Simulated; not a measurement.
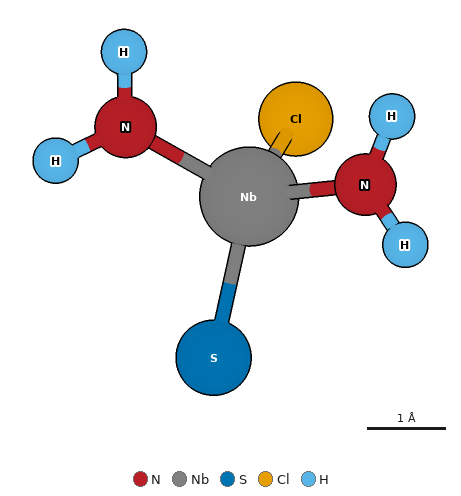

Figure 1. The structure (ball-and-stick view, seen at a tilt). Sticks mark near contacts. Bond lengths as drawn: Cl–Nb 2.31 Å, H–N 1.01 Å, Nb–S 2.14 Å and N–Nb 1.95 Å.

## Single-point calculation of NbN2H4SCl (charge −1)

The run: single-point calculation of NbN2H4SCl, charge −1, multiplicity 3. Method and program: UKS r2SCAN50/def2-SVP.

The geometry comes from this level: PBE0-D4/def2-TZVP.

The input:
```yaml
crystal:
  periodic: [false, false, false]
  atoms:
    - {symbol: N, position_ang: [-1.283313, 0.853776, -0.653800]}
    - {symbol: Nb, position_ang: [0.433227, -0.049422, -0.441078]}
    - {symbol: N, position_ang: [0.609234, -0.826064, 1.340297]}
    - {symbol: S, position_ang: [0.520902, -1.640010, -1.864187]}
    - {symbol: Cl, position_ang: [2.121740, 1.499506, -0.738610]}
    - {symbol: H, position_ang: [-1.628914, 1.570215, -0.028810]}
    - {symbol: H, position_ang: [-1.965914, 0.651378, -1.369734]}
    - {symbol: H, position_ang: [0.487132, -0.307103, 2.200015]}
    - {symbol: H, position_ang: [0.794306, -1.798575, 1.538907]}
basis:
  gaussian: {orbitals: def2-SVP}
total_charge: -1
magnetization: {spin_polarized: true, initial_magnetization: 2}
hamiltonian: {xc: {name: r2SCAN50}}
output: {forces: true}
```

Machine: 4 threads of Intel Xeon, 15 GiB of memory available, shared host.

Launched with:
```bash
dft run in.yaml --threads 4 --pin off --events-out ev --progress --plain --max-ram 10444MiB
```

Output:
```
Error: a molecule whose nuclei and cores have a total charge of 64 cannot have a net charge of -1 together with 2 unpaired electrons
```

Outcome:

```tsv
quantity	value
outcome	refused by the program
```

This input holds a deliberate fault: the charge and multiplicity don't fit the number of electrons. The program refused the input: “a molecule whose nuclei and cores have a total charge of 64 cannot have a net charge of -1 together with 2 unpaired electrons”

Timing: the run behind this (9 atoms in its input) lasted 0.05 s of wall time on 4 threads of Intel Xeon 6975P-C. The machine was shared, so the time is rough. The program was a development build.
